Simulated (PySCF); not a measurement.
# 1-ethylpyrrolidine: a tour of settings

Aim: see how 1-ethylpyrrolidine (`CCN1CCCC1`) answers to the choice of functional, basis, grid and SCF options.

The runs use PySCF 2.14.0, with density-fitted response routines of our own; the level of theory stands in each step. All values are computed, except where a source is named. Atoms count from 0, in the outputs and in this text.

**1. The molecule as given**

20 atoms, charge 0, multiplicity 1; geometry from: GFN2-xTB.

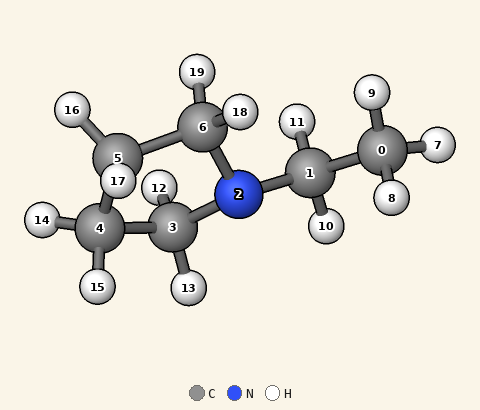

The starting geometry (carbon grey, nitrogen blue, hydrogen white), atoms numbered.

**2. Ultraviolet spectrum: wB97X-D/def2-SVPD**

What the job is given:

```
{"job": {"kind": "uv", "xc": "wB97X-D", "basis": "def2-SVPD", "nstates": 6, "ntriplets": 2, "tda": false, "scf": {"aux": "def2-qzvpp-jkfit", "conv": 1e-11}}, "charge": 0, "multiplicity": 1}
C     -2.542077     0.498700    -0.492542
C     -1.563388    -0.520992     0.077134
N     -0.197804    -0.218139    -0.289453
C      0.741326    -1.264268     0.069944
C      2.109884    -0.615102    -0.134433
C      1.854190     0.883112     0.107271
C      0.339131     0.987600     0.316363
H     -3.562937     0.152268    -0.351615
H     -2.357873     0.628327    -1.555455
H     -2.435026     1.461300     0.000606
H     -1.794733    -1.508366    -0.333220
H     -1.683187    -0.576706     1.177559
H      0.616261    -1.574198     1.124108
H      0.588250    -2.139094    -0.564750
H      2.852184    -1.024856     0.548553
H      2.453586    -0.781445    -1.154198
H      2.395032     1.254224     0.976695
H      2.163219     1.467835    -0.757468
H     -0.083486     1.870822    -0.163707
H      0.102300     1.029657     1.395571
```

With the program's defaults for keys left out, this is: TDDFT wB97X-D/def2-SVPD, vertical, gas phase, core orbitals frozen in the response.

Started as:

```
$ OMP_NUM_THREADS=1 python probes_run.py task.json out
```

The driver reads the jobs from task.json and runs them one after another.

Standard output:

```text
final grid: 148080 points
cycle   1  E = -290.8974090810  dE =  1.009e+00  |g| = 2.897e-01  |ddm| = 6.712e+00
cycle   2  E = -290.9116277309  dE = -1.422e-02  |g| = 2.145e-01  |ddm| = 1.197e+00
cycle   3  E = -290.9216060615  dE = -9.978e-03  |g| = 4.809e-02  |ddm| = 4.138e-01
cycle   4  E = -290.9220891985  dE = -4.831e-04  |g| = 1.887e-02  |ddm| = 1.434e-01
cycle   5  E = -290.9221696723  dE = -8.047e-05  |g| = 3.179e-03  |ddm| = 4.942e-02
cycle   6  E = -290.9221733407  dE = -3.668e-06  |g| = 8.684e-04  |ddm| = 2.521e-02
cycle   7  E = -290.9221736987  dE = -3.580e-07  |g| = 3.345e-04  |ddm| = 8.835e-03
cycle   8  E = -290.9221737563  dE = -5.759e-08  |g| = 9.938e-05  |ddm| = 3.941e-03
cycle   9  E = -290.9221737623  dE = -5.968e-09  |g| = 3.020e-05  |ddm| = 1.299e-03
cycle  10  E = -290.9221737628  dE = -4.877e-10  |g| = 9.084e-06  |ddm| = 2.279e-04
cycle  11  E = -290.9221737628  dE = -4.911e-11  |g| = 3.068e-06  |ddm| = 5.860e-05
cycle  12  E = -290.9221737628  dE = -4.775e-12  |g| = 9.844e-07  |ddm| = 1.821e-05
converged SCF energy = -290.9221737628

Static polarisability (au): isotropic 78.973, principal 70.430 77.364 89.124

Singlet excitations
state   eV       nm        f      main configurations
  1   6.3903    194.0   0.02525   H->L 0.89
  2   7.1162    174.2   0.02333   H->L+2 0.75, H->L+1 0.11
  3   7.1895    172.5   0.04742   H->L+1 0.80, H->L+2 0.12
  4   7.3370    169.0   0.11133   H->L+3 0.70, H->L+4 0.16
  5   7.9413    156.1   0.00652   H->L+4 0.68, H->L+3 0.15
  6   8.1371    152.4   0.00686   H->L+7 0.45, H->L+6 0.40

Triplet excitations (Tamm-Dancoff, eV): 6.2829 7.1212
```

It took 52 s on 1 thread of Arm Neoverse V2, shared host; peak memory 1 GiB.

The orbitals next to the gap, with their largest atomic shares:

```tsv
orbital	eV	atoms
HOMO−3	-11.41	C4 19 %, C6 12 %, C0 12 %
HOMO−2	-11.14	C1 16 %, C4 11 %, C0 11 %
HOMO−1	-10.85	C5 17 %, C4 17 %, H17 10 %
HOMO	-8.02	N2 57 %, C3 8 %, C6 8 %
LUMO	2.46	C0 10 %, C3 9 %, C1 9 %
LUMO+1	2.91	C0 17 %, C4 11 %, H7 8 %
LUMO+2	3.07	C3 10 %, H12 8 %, H10 8 %
```

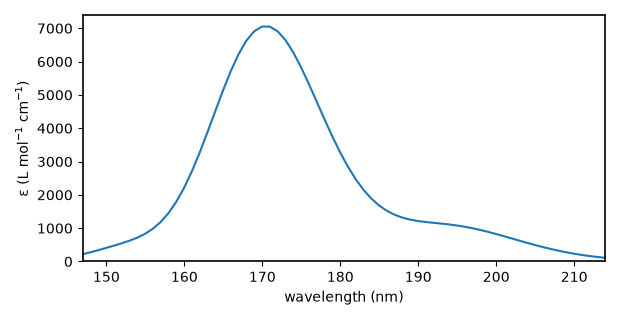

Absorption spectrum: each of the 6 states is a Gaussian band of 0.4 eV half-width at 1/e. Beyond the last state computed it falls off for lack of states.

Further results of this job:

```tsv
property	computed
dipole moment (D)	0.58
polarisability (Å³)	11.70
HOMO–LUMO gap (eV)	10.48
−ε(HOMO) (eV)	8.02
```

**3. Excited states and response: BP86/def2-SVPD**

Same as in step 2 but for these lines:

```diff
@@ -1,2 +1,2 @@
-{"job": {"kind": "uv", "xc": "wB97X-D", "basis": "def2-SVPD", "nstates": 6, "ntriplets": 2, "tda": false, "scf": {"aux": "def2-qzvpp-jkfit", "conv": 1e-11}}, "charge": 0, "multiplicity": 1}
+{"job": {"kind": "uv", "xc": "BP86", "basis": "def2-SVPD", "nstates": 1, "ntriplets": 0, "tda": false}, "charge": 0, "multiplicity": 1}
 C     -2.542077     0.498700    -0.492542
```

Level: TDDFT BP86/def2-SVPD, vertical, gas phase, core orbitals frozen in the response.

Standard output:

```text
coarse grid: 15640 points
cycle   1  E = -290.8493514333  dE =  4.477e-01  |g| = 5.738e-01  |ddm| = 7.880e+00
cycle   2  E = -290.6962863295  dE =  1.531e-01  |g| = 9.569e-01  |ddm| = 2.901e+00
cycle   3  E = -290.9427492333  dE = -2.465e-01  |g| = 1.467e-01  |ddm| = 1.928e+00
cycle   4  E = -290.9469050540  dE = -4.156e-03  |g| = 5.579e-02  |ddm| = 3.351e-01
cycle   5  E = -290.9475441740  dE = -6.391e-04  |g| = 1.039e-02  |ddm| = 1.270e-01
cycle   6  E = -290.9475643197  dE = -2.015e-05  |g| = 4.381e-03  |ddm| = 4.272e-02
cycle   7  E = -290.9475691638  dE = -4.844e-06  |g| = 6.791e-04  |ddm| = 7.533e-03
final grid: 148080 points
cycle   8  E = -291.0039012542  dE = -9.492e-05  |g| = 6.120e-03  |ddm| = 2.692e-01
cycle   9  E = -291.0038873894  dE =  1.386e-05  |g| = 9.313e-03  |ddm| = 2.510e-02
cycle  10  E = -291.0039111699  dE = -2.378e-05  |g| = 7.279e-04  |ddm| = 1.460e-02
cycle  11  E = -291.0039111105  dE =  5.942e-08  |g| = 3.802e-04  |ddm| = 2.134e-03
cycle  12  E = -291.0039111407  dE = -3.019e-08  |g| = 6.867e-05  |ddm| = 7.672e-04
cycle  13  E = -291.0039111354  dE =  5.298e-09  |g| = 2.898e-05  |ddm| = 2.236e-04
cycle  14  E = -291.0039111418  dE = -6.397e-09  |g| = 5.271e-06  |ddm| = 5.227e-05
cycle  15  E = -291.0039111418  dE = -7.049e-12  |g| = 1.444e-06  |ddm| = 1.355e-05
converged SCF energy = -291.0039111418

Static polarisability (au): isotropic 83.762, principal 74.585 81.471 95.229

Singlet excitations
state   eV       nm        f      main configurations
  1   5.2255    237.3   0.01573   H->L 0.99
```

Run time: 42 s. Hardware: 1 thread of Arm Neoverse V2, shared host; peak memory 0.95 GiB.

In short: HOMO -4.92 eV, LUMO 0.25 eV; lowest singlet 5.23 eV.

**4. TDDFT and polarisability: KT2/pcseg-1**

Same as in step 3 but for these lines:

```diff
@@ -1,2 +1,2 @@
-{"job": {"kind": "uv", "xc": "BP86", "basis": "def2-SVPD", "nstates": 1, "ntriplets": 0, "tda": false}, "charge": 0, "multiplicity": 1}
+{"job": {"kind": "uv", "xc": "KT2", "basis": "pcseg-1", "nstates": 3, "ntriplets": 0, "tda": false, "scf": {"damp": 0.1}}, "charge": 0, "multiplicity": 1}
 C     -2.542077     0.498700    -0.492542
```

With the program's defaults for keys left out, this is: TDDFT KT2/pcseg-1, vertical, gas phase, core orbitals frozen in the response.

Standard output:

```text
damping 0.10 in the first 6 cycles
final grid: 148080 points
cycle   1  E = -296.0961163853  dE =  5.648e-01  |g| = 5.184e-01  |ddm| = 4.275e+00
cycle   2  E = -296.0515127439  dE =  4.460e-02  |g| = 6.794e-01  |ddm| = 1.538e+00
cycle   3  E = -295.9511622609  dE =  1.004e-01  |g| = 9.320e-01  |ddm| = 1.869e+00
cycle   4  E = -295.5646771975  dE =  3.865e-01  |g| = 1.529e+00  |ddm| = 3.657e+00
cycle   5  E = -294.8873991786  dE =  6.773e-01  |g| = 2.319e+00  |ddm| = 4.549e+00
cycle   6  E = -287.1886862003  dE =  7.699e+00  |g| = 5.064e+00  |ddm| = 2.006e+01
cycle   7  E = -252.0249830557  dE =  3.516e+01  |g| = 1.248e+01  |ddm| = 2.313e+01
cycle   8  E = -291.9328375246  dE = -3.991e+01  |g| = 4.130e+00  |ddm| = 1.211e+01
cycle   9  E = -295.6839316565  dE = -3.751e+00  |g| = 1.343e+00  |ddm| = 3.564e+00
cycle  10  E = -296.0214370685  dE = -3.375e-01  |g| = 8.046e-01  |ddm| = 2.025e+00
cycle  11  E = -296.1737916002  dE = -1.524e-01  |g| = 1.263e-01  |ddm| = 7.913e-01
cycle  12  E = -296.1752006251  dE = -1.409e-03  |g| = 1.087e-01  |ddm| = 2.088e-01
cycle  13  E = -296.1778263853  dE = -2.626e-03  |g| = 9.857e-03  |ddm| = 9.863e-02
cycle  14  E = -296.1778457323  dE = -1.935e-05  |g| = 6.061e-03  |ddm| = 1.899e-02
cycle  15  E = -296.1778539503  dE = -8.218e-06  |g| = 1.376e-03  |ddm| = 7.723e-03
cycle  16  E = -296.1778544256  dE = -4.753e-07  |g| = 3.154e-04  |ddm| = 2.197e-03
cycle  17  E = -296.1778544514  dE = -2.578e-08  |g| = 8.003e-05  |ddm| = 5.300e-04
cycle  18  E = -296.1778544529  dE = -1.502e-09  |g| = 2.503e-05  |ddm| = 9.860e-05
cycle  19  E = -296.1778544531  dE = -1.544e-10  |g| = 5.946e-06  |ddm| = 3.979e-05
converged SCF energy = -296.1778544531

Static polarisability (au): isotropic 76.298, principal 66.686 74.532 87.677

Singlet excitations
state   eV       nm        f      main configurations
  1   5.5259    224.4   0.01228   H->L 0.98
  2   6.0318    205.6   0.05032   H->L+1 0.97
  3   6.2763    197.5   0.06932   H->L+2 0.93
```

Wall time 35 s (1 thread of Arm Neoverse V2, shared host); peak memory 0.73 GiB.

Key values: HOMO -4.92 eV, LUMO 0.50 eV; lowest singlet 5.53 eV.

**5. NMR shieldings: mPW1PW91/pcSseg-1**

Same as in step 4 but for these lines:

```diff
@@ -1,2 +1,2 @@
-{"job": {"kind": "uv", "xc": "KT2", "basis": "pcseg-1", "nstates": 3, "ntriplets": 0, "tda": false, "scf": {"damp": 0.1}}, "charge": 0, "multiplicity": 1}
+{"job": {"kind": "nmr", "xc": "mPW1PW91", "basis": "pcSseg-1", "pop": false, "gauge": [2, 0, 0], "scf": {"aux": "sto-3g", "max_cycle": 98}}, "charge": 0, "multiplicity": 1}
 C     -2.542077     0.498700    -0.492542
```

With the program's defaults for keys left out, this is: common gauge origin mPW1PW91/pcSseg-1 NMR shielding, non-relativistic, gas phase.

Standard output:

```text
final grid: 148080 points
cycle   1  E = -296.0915038266  dE =  1.521e-01  |g| = 4.672e-01  |ddm| = 3.991e+00
cycle   2  E = -296.1627652853  dE = -7.126e-02  |g| = 2.090e-01  |ddm| = 6.990e-01
cycle   3  E = -296.1712467897  dE = -8.482e-03  |g| = 1.176e-01  |ddm| = 3.208e-01
cycle   4  E = -296.1747714479  dE = -3.525e-03  |g| = 2.675e-02  |ddm| = 1.390e-01
cycle   5  E = -296.1749232718  dE = -1.518e-04  |g| = 5.416e-03  |ddm| = 2.588e-02
cycle   6  E = -296.1749300099  dE = -6.738e-06  |g| = 1.087e-03  |ddm| = 5.519e-03
cycle   7  E = -296.1749302652  dE = -2.552e-07  |g| = 3.724e-04  |ddm| = 1.197e-03
cycle   8  E = -296.1749302985  dE = -3.328e-08  |g| = 6.962e-05  |ddm| = 3.592e-04
cycle   9  E = -296.1749302996  dE = -1.112e-09  |g| = 1.931e-05  |ddm| = 7.893e-05
cycle  10  E = -296.1749302997  dE = -9.459e-11  |g| = 3.887e-06  |ddm| = 2.216e-05
converged SCF energy = -296.1749302997

GIAO shielding tensors (ppm)
atom      isotropic    diamagn.    paramagn.     s11        s22        s33       span
  0 C      156.237     235.594     -79.358    139.315    148.647    180.749     41.434
  1 C      157.002     323.589    -166.587    126.196    152.194    192.616     66.420
  2 N      258.827     529.456    -270.629    234.063    264.984    277.432     43.369
  3 C      174.075     426.006    -251.930    163.758    166.859    191.609     27.851
  4 C      195.910     444.376    -248.466    186.722    196.764    204.244     17.523
  5 C      194.495     439.057    -244.562    185.319    193.679    204.486     19.167
  6 C      175.598     423.957    -248.359    158.706    170.436    197.652     38.945
  7 H       -8.788    -246.978     238.190    -38.112    -34.794     46.543     84.654
  8 H       31.669      12.118      19.551     -0.576     23.089     72.494     73.070
  9 H       30.720       7.825      22.895     -2.995     23.606     71.548     74.543
 10 H       24.577     -36.736      61.312     -8.639     15.044     67.324     75.963
 11 H       31.420      14.152      17.269      2.212     19.933     72.116     69.904
 12 H       43.694      79.419     -35.724     24.689     37.229     69.165     44.476
 13 H       35.961      31.366       4.595     14.616     29.551     63.717     49.101
 14 H       47.390     100.476     -53.086     38.967     46.611     56.592     17.625
 15 H       48.406     104.959     -56.553     37.195     46.755     61.267     24.071
 16 H       46.235      93.339     -47.103     35.204     44.053     59.450     24.246
 17 H       46.669      95.029     -48.360     34.201     44.258     61.546     27.345
 18 H       36.263      31.908       4.354     13.817     29.454     65.516     51.700
 19 H       42.326      71.197     -28.871     21.930     34.404     70.644     48.714
```

Run time: 9.7 s. Hardware: 1 thread of Arm Neoverse V2, shared host; peak memory 0.73 GiB.

The run ended normally, but its values are not to be used for the molecule: the fitting basis sto-3g is not made for Coulomb and exchange fitting here; a common gauge origin replaces GIAOs, so the shieldings depend on where the origin lies.

(Part 1 of 2 ends here.)
